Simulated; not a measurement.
# AlH$_{6}$OF: geometry relaxation (part 1 of 2)

The run: geometry relaxation of AlH$_{6}$OF. Method and program: RKS PBE-D4/def2-SVP.

The input holds or restrains some coordinates. It belongs to a series of runs on one base structure; here: pulled along the bonds that form and break, towards end B. Figures and captions count atoms from 1; the log counts them from 0 in places.

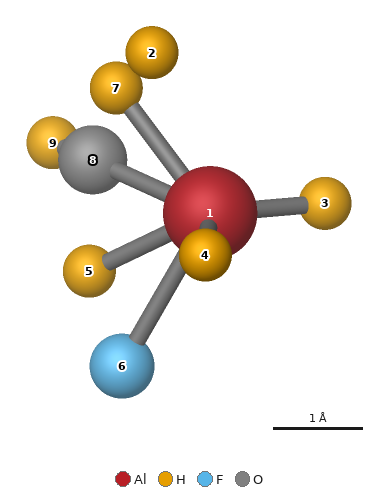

Fig. 1: The input geometry (ball-and-stick view, seen at a tilt; atoms are numbered from 1 in the order of the input). Sticks mark near contacts. Bond lengths as drawn: Al–F 2.11 Å, Al–H 1.53 to 1.85 Å, Al–O 1.91 Å and H–O 0.97 Å.

Input
```yaml
crystal:
  periodic: [false, false, false]
  atoms:
    - { symbol: Al, position_ang: [-0.7738, 0.2797, 0.1387] }
    - { symbol: H, position_ang: [-0.623, -1.6448, 0.6868] }
    - { symbol: H, position_ang: [-1.5577, 0.405, -1.1852] }
    - { symbol: H, position_ang: [-1.3417, 0.6583, 1.506] }
    - { symbol: H, position_ang: [0.9871, 0.7855, -0.1096] }
    - { symbol: F, position_ang: [0.6046, 1.8823, 0.1759] }
    - { symbol: H, position_ang: [0.1396, -1.2639, 0.2107] }
    - { symbol: O, position_ang: [0.9033, -0.4453, -0.4322] }
    - { symbol: H, position_ang: [1.6616, -0.6568, -0.9911] }
basis:
  gaussian: { orbitals: def2-SVP }
hamiltonian:
  xc: pbe
  dispersion: d4
relax:
  f_tol: 0.15
  max_steps: 25
  restrain:
    - { distance: [0, 5], at: 1.78, k: 30.0 }
    - { distance: [4, 7], at: 0.97, k: 30.0 }
    - { distance: [6, 1], at: 0.62, k: 30.0 }
    - { distance: [0, 1], at: 2.82, k: 30.0 }
    - { distance: [4, 5], at: 2.18, k: 30.0 }
    - { distance: [6, 7], at: 2.27, k: 30.0 }
output:
  orbitals: {}
```

Machine: 2 threads of Arm Neoverse V1, 24 GiB of memory available, shared host.

Run as:
```bash
dft run input.yaml --threads 2 --pin off --max-ram 3072MiB --backend cpu --events-out ev --progress --plain --runs-dir out
```

What the program printed
```
The last accepted step is kept in [file] (removed where the run ends without a failure and the disk answers)
Engine: dft, aarch64-unknown-linux-gnu
Functional definition: PBE
  parameter kappa = 0.804
  parameter beta = 0.06672455060314922
  exchange = pbe_x(kappa = kappa, mu = beta*pi^2/3)
  correlation = pbe_c(beta = beta)
832 factors; their error is unknown
mean field evaluation 1: about -11437.9077 eV, gradient 5.2e1 eV
mean field evaluation 2: about -11427.4143 eV, gradient 9.4e1 eV
mean field evaluation 4: about -11442.6588 eV, gradient 6.4e0 eV
mean field evaluation 8: about -11442.7252 eV, gradient 3.5e-2 eV
mean field evaluation 16: about -11442.6881 eV, gradient 3.9e-5 eV
mean field -11442.68806438 eV, -420.5110302336 hartree, gradient 3.9e-5 eV, S^2 0.000000; 0 other end points of the search recorded, 0 dependent functions left out
the calculation of the forces begins
reference -11442.68810267 eV, -420.5110316407 hartree; 18, 18 occupied and 58, 58 virtual orbitals, 832 factors
relax step   1: F+E_penalty+E_count = -11442.80974277 eV  Δ(F+E_penalty+E_count) = +0.000e0 eV  max|allowed force component| = 2.637e0 eV/Å  E_restraint = 43.79453728 eV  max|allowed force component, restraints' pulls added| = 3.426e1 eV/Å  Δτ_max = 0.0000 Å  (24 SCF iters, accepted)
  distance Al 0 - F 5 = 2.1142 Å
  distance H 4 - O 7 = 1.2751 Å
  distance H 6 - H 1 = 0.9764 Å
  distance Al 0 - H 1 = 2.0067 Å
  distance H 4 - F 5 = 1.1962 Å
  distance H 6 - O 7 = 1.2910 Å
these checks for a lower state are left out or cut short: starts, cluster_reference, orbital_swaps, neighbouring_geometries, increment
832 factors; their error is unknown
mean field -11443.50631941 eV, -420.5411005510 hartree, gradient 5.3e-6 eV, S^2 0.000000; 0 other end points of the search recorded, 0 dependent functions left out
[... from here on the field's lines of each further geometry are left out, up to the last ...]
relax step   2: F+E_penalty+E_count = -11443.61847220 eV  Δ(F+E_penalty+E_count) = -8.087e-1 eV  max|allowed force component| = 2.398e0 eV/Å  E_restraint = 20.71078755 eV  max|allowed force component, restraints' pulls added| = 2.324e1 eV/Å  Δτ_max = 0.1948 Å  (32 SCF iters, accepted)
relax step   3: F+E_penalty+E_count = -11443.68584928 eV  Δ(F+E_penalty+E_count) = -6.738e-2 eV  max|allowed force component| = 6.241e0 eV/Å  E_restraint = 5.83638923 eV  max|allowed force component, restraints' pulls added| = 1.127e1 eV/Å  Δτ_max = 0.1947 Å  (31 SCF iters, accepted)
relax step   4: F+E_penalty+E_count = -11444.26917922 eV  Δ(F+E_penalty+E_count) = -5.833e-1 eV  max|allowed force component| = 3.080e0 eV/Å  E_restraint = 0.70315451 eV  max|allowed force component, restraints' pulls added| = 4.781e0 eV/Å  Δτ_max = 0.1949 Å  (30 SCF iters, accepted)
relax step   5: F+E_penalty+E_count = -11444.75220534 eV  Δ(F+E_penalty+E_count) = -4.830e-1 eV  max|allowed force component| = 1.959e0 eV/Å  E_restraint = 0.29579797 eV  max|allowed force component, restraints' pulls added| = 2.115e0 eV/Å  Δτ_max = 0.2000 Å  (31 SCF iters, accepted)
relax step   6: F+E_penalty+E_count = -11444.79467684 eV  Δ(F+E_penalty+E_count) = -4.247e-2 eV  max|allowed force component| = 1.892e0 eV/Å  E_restraint = 0.66604352 eV  max|allowed force component, restraints' pulls added| = 6.249e0 eV/Å  Δτ_max = 0.1959 Å  (31 SCF iters, rejected (line search))
relax step   7: F+E_penalty+E_count = -11444.83483916 eV  Δ(F+E_penalty+E_count) = -8.263e-2 eV  max|allowed force component| = 2.717e0 eV/Å  E_restraint = 0.11922769 eV  max|allowed force component, restraints' pulls added| = 6.454e-1 eV/Å  Δτ_max = 0.0953 Å  (25 SCF iters, accepted)
relax step   8: F+E_penalty+E_count = -11444.92459894 eV  Δ(F+E_penalty+E_count) = -8.976e-2 eV  max|allowed force component| = 2.450e0 eV/Å  E_restraint = 0.12689913 eV  max|allowed force component, restraints' pulls added| = 4.834e-1 eV/Å  Δτ_max = 0.0999 Å  (26 SCF iters, accepted)
relax step   9: F+E_penalty+E_count = -11445.05177980 eV  Δ(F+E_penalty+E_count) = -1.272e-1 eV  max|allowed force component| = 2.285e0 eV/Å  E_restraint = 0.12668979 eV  max|allowed force component, restraints' pulls added| = 8.247e-1 eV/Å  Δτ_max = 0.1497 Å  (32 SCF iters, accepted)
relax step  10: F+E_penalty+E_count = -11445.14220587 eV  Δ(F+E_penalty+E_count) = -9.043e-2 eV  max|allowed force component| = 2.532e0 eV/Å  E_restraint = 0.11892971 eV  max|allowed force component, restraints' pulls added| = 8.829e-1 eV/Å  Δτ_max = 0.1992 Å  (30 SCF iters, accepted)
relax step  11: F+E_penalty+E_count = -11445.19720605 eV  Δ(F+E_penalty+E_count) = -5.500e-2 eV  max|allowed force component| = 2.573e0 eV/Å  E_restraint = 0.12021800 eV  max|allowed force component, restraints' pulls added| = 1.414e-1 eV/Å  Δτ_max = 0.1152 Å  (26 SCF iters, accepted)
relax step  12: F+E_penalty+E_count = -11445.25971809 eV  Δ(F+E_penalty+E_count) = -6.251e-2 eV  max|allowed force component| = 1.050e0 eV/Å  E_restraint = 0.48610086 eV  max|allowed force component, restraints' pulls added| = 5.745e0 eV/Å  Δτ_max = 0.1951 Å  (25 SCF iters, rejected (line search))
relax step  13: F+E_penalty+E_count = -11445.26063235 eV  Δ(F+E_penalty+E_count) = -6.343e-2 eV  max|allowed force component| = 1.437e0 eV/Å  E_restraint = 0.19267860 eV  max|allowed force component, restraints' pulls added| = 1.791e0 eV/Å  Δτ_max = 0.0955 Å  (25 SCF iters, rejected (line search))
relax step  14: F+E_penalty+E_count = -11445.21040035 eV  Δ(F+E_penalty+E_count) = -1.319e-2 eV  max|allowed force component| = 2.490e0 eV/Å  E_restraint = 0.12411884 eV  max|allowed force component, restraints' pulls added| = 1.406e-1 eV/Å  Δτ_max = 0.0460 Å  (27 SCF iters, accepted)
relax step  15: F+E_penalty+E_count = -11445.26603463 eV  Δ(F+E_penalty+E_count) = -5.563e-2 eV  max|allowed force component| = 1.364e0 eV/Å  E_restraint = 0.19659973 eV  max|allowed force component, restraints' pulls added| = 1.847e0 eV/Å  Δτ_max = 0.0966 Å  (26 SCF iters, rejected (line search))
relax step  16: F+E_penalty+E_count = -11445.23056289 eV  Δ(F+E_penalty+E_count) = -2.016e-2 eV  max|allowed force component| = 2.208e0 eV/Å  E_restraint = 0.13951209 eV  max|allowed force component, restraints' pulls added| = 5.414e-1 eV/Å  Δτ_max = 0.0470 Å  (27 SCF iters, accepted)
relax step  17: F+E_penalty+E_count = -11445.22365555 eV  Δ(F+E_penalty+E_count) = +6.907e-3 eV  max|allowed force component| = 2.406e0 eV/Å  E_restraint = 0.12818744 eV  max|allowed force component, restraints' pulls added| = 2.175e-1 eV/Å  Δτ_max = 0.0500 Å  (25 SCF iters, accepted)
the calculation of the forces begins
reference -11445.10913933 eV, -420.6000030967 hartree; 18, 18 occupied and 58, 58 virtual orbitals, 832 factors
relax step  18: F+E_penalty+E_count = -11445.21904246 eV  Δ(F+E_penalty+E_count) = +4.613e-3 eV  max|allowed force component| = 2.458e0 eV/Å  E_restraint = 0.12178417 eV  max|allowed force component, restraints' pulls added| = 7.548e-2 eV/Å  Δτ_max = 0.0588 Å  (26 SCF iters, accepted)
```

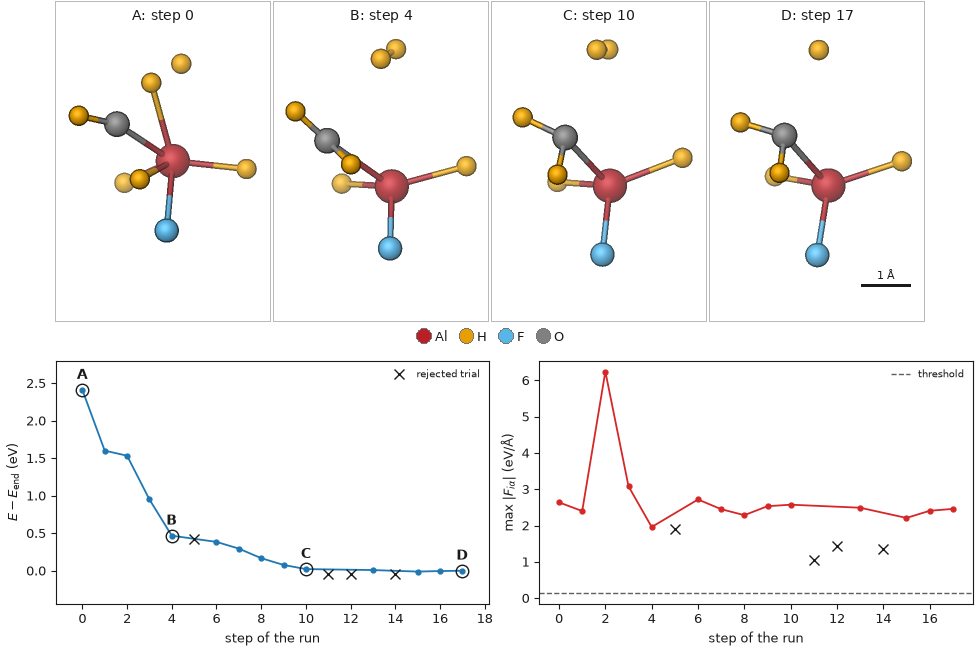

Fig. 2: Frames of the restrained relaxation (ball-and-stick view, seen at a tilt) above the curves, on which the letters mark them (the first geometry is step 0 here and step 1 in the log).

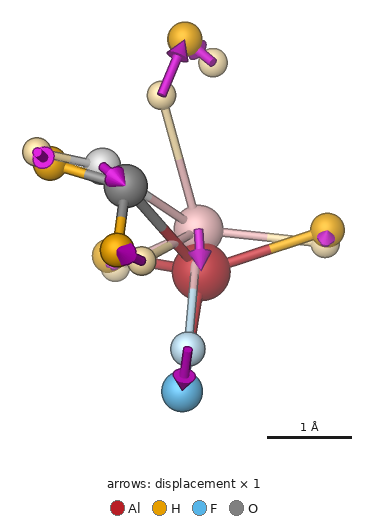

Fig. 3: Start (faint) and end (solid) with the displacements as pink arrows, at true length (ball-and-stick view, seen at a tilt). The two geometries are laid on each other by the best rigid fit. The atom that moves furthest after the best rigid fit is H7 (0.77 Å). Largest moves by element: H 0.77 Å, F 0.65 Å, Al 0.53 Å, O 0.51 Å. Distances before and after: Al1–H7 1.795 → 2.805 Å, Al1–H5 1.849 → 2.363 Å, Al1–F6 2.114 → 1.755 Å, H5–O8 1.275 → 0.980 Å. New bonds form: H2–H7 (0.98 → 0.71 Å), H5–O8 (1.28 → 0.98 Å). Bonds break: Al1–H7 (1.80 → 2.81 Å). Among the angles that change: Al1–O8–H9 160.7° → 110.6°, H4–Al1–O8 133.3° → 107.6°, H4–Al1–F6 92.2° → 114.2°. The energy falls by 2.409 eV in 17 geometry steps. Largest force component: 2.6 eV/Å at the start, 2.5 eV/Å at the end. The line search rejected the trial steps at points 5, 11, 12, 14 (counted from 0) and went back. (Atoms are counted from 1 in the order of the input.)

```
  distance Al 0 - F 5 = 1.7552 Å
  distance H 4 - O 7 = 0.9799 Å
  distance H 6 - H 1 = 0.7057 Å
  distance Al 0 - H 1 = 2.8240 Å
  distance H 4 - F 5 = 2.1778 Å
  distance H 6 - O 7 = 2.2766 Å
832 factors; their error is unknown
mean field -11445.10910009 eV, -420.6000016547 hartree, gradient 1.6e-5 eV, S^2 0.000000; 1 other end points of the search recorded, 0 dependent functions left out
the calculation of the forces begins
reference -11445.10913933 eV, -420.6000030967 hartree; 18, 18 occupied and 58, 58 virtual orbitals, 832 factors
Total energy: -11445.21908170 eV, -420.6040434043 hartree
Atom 0 at    -0.675712     0.802687     0.122202 Å, force     0.320770     0.731569    -0.099693 eV/Å
Atom 1 at    -0.777882    -2.008299     0.373423 Å, force    -2.457672    -0.469610    -0.675972 eV/Å
Atom 2 at    -1.451538     0.267038    -1.175035 Å, force     0.005744    -0.004284    -0.011605 eV/Å
Atom 3 at    -1.132254     0.554014     1.628011 Å, force     0.011506     0.003865     0.009802 eV/Å
Atom 4 at     1.657867     0.692014    -0.235610 Å, force     0.140028     0.266642    -0.092319 eV/Å
Atom 5 at     0.198220     2.304571    -0.125611 Å, force    -0.307214    -0.697506     0.099347 eV/Å
Atom 6 at    -0.104399    -1.908795     0.559217 Å, force     2.343106     0.210386     0.735157 eV/Å
Atom 7 at     1.126806    -0.125838    -0.139493 Å, force    -0.089531    -0.078592     0.043578 eV/Å
Atom 8 at     1.158892    -0.577393    -1.007103 Å, force     0.033264     0.037530    -0.008294 eV/Å
Dipole moment:     0.591888    -0.513899    -0.331112 e Å
```

Time and hardware: the PBE-D4/def2-SVP relaxation behind this (9 atoms in its input) took 20 s (wall time) on 2 threads of Arm Neoverse V1. The machine was shared with other jobs. The program was a development build.
